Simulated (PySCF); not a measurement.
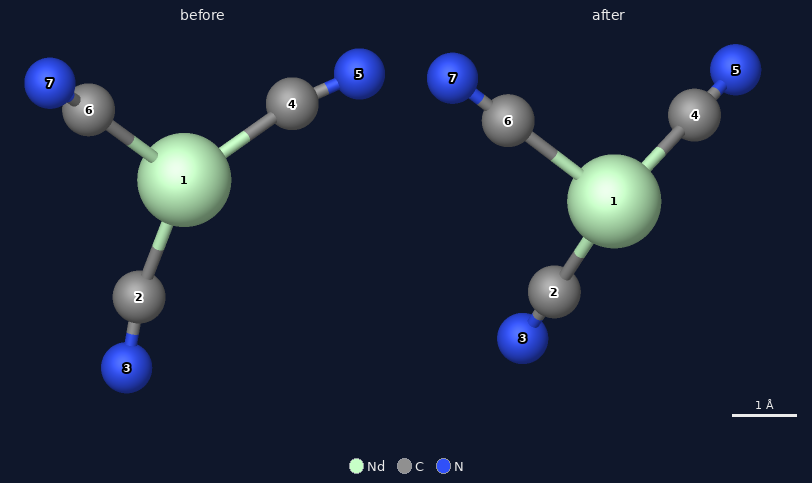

The structure of NdC$_{3}$N$_{3}$ (charge +1) before (left) and after (right) a relaxation, at one scale.

A ball-and-stick model, seen at a tilt.

The start is a saddle point found before, displaced along its imaginary mode.

The calculation used PySCF, RKS PBE0, Nd lcecp-2-SVP with ECP48, C def2-SVP, N def2-SVP; non-relativistic Hamiltonian with scalar-relativistic core potentials; density fitting.

Input
```
mol = gto.M(atom='''
Nd    -0.00000    -0.00000     0.08847
C      2.25017    -0.00001    -0.25000
N      3.42011    -0.00001    -0.08461
C     -1.12508     1.94871    -0.25000
N     -1.71005     2.96191    -0.08461
C     -1.12509    -1.94871    -0.25000
N     -1.71006    -2.96190    -0.08461''',
    basis={'Nd': 'lcecp-2-SVP', 'C': 'def2-SVP', 'N': 'def2-SVP'},
    ecp={'Nd': 'lcecp-2-SVP'},
    charge=1, spin=0)
mf = dft.RKS(mol, xc='PBE0')
mf.grids.atom_grid = (50, 194)  # f atoms: at least (60, 302), unpruned
mf = mf.density_fit()  # Nd AutoAux, C def2-universal-JKFIT, N def2-universal-JKFIT
mf.conv_tol = 1e-08; mf.max_cycle = 55
mf.kernel(dm0)
# quasi-Newton relaxation in Cartesian coordinates to a largest gradient under 0.00045 Eh/bohr, steps kept in the point group
```

Launched with:
```bash
OMP_NUM_THREADS=2 python run.py
```

What changed between the two?

Answer. Nd1 moves most after the best rigid fit: 0.74 Å. By element the largest moves are Nd 0.74 Å, N 0.53 Å, C 0.27 Å. Near-neighbour distances that change, for instance: Nd1–C2 2.275 → 2.238 Å, C2–N3 1.182 → 1.170 Å. Bond angles that change, for instance: Nd1–C4–N5 163.4° → 179.3°, C2–Nd1–C4 117.8° → 105.6°. After 18 geometry steps the energy has fallen by 20.2 kJ/mol. Largest force component: 1.3 eV/Å at the start, 0.01 eV/Å at the end.

Time and hardware: the PySCF run behind this (7 atoms in its input) took 1.8 min on 2 threads of Arm Neoverse V1. The host was shared with other jobs.
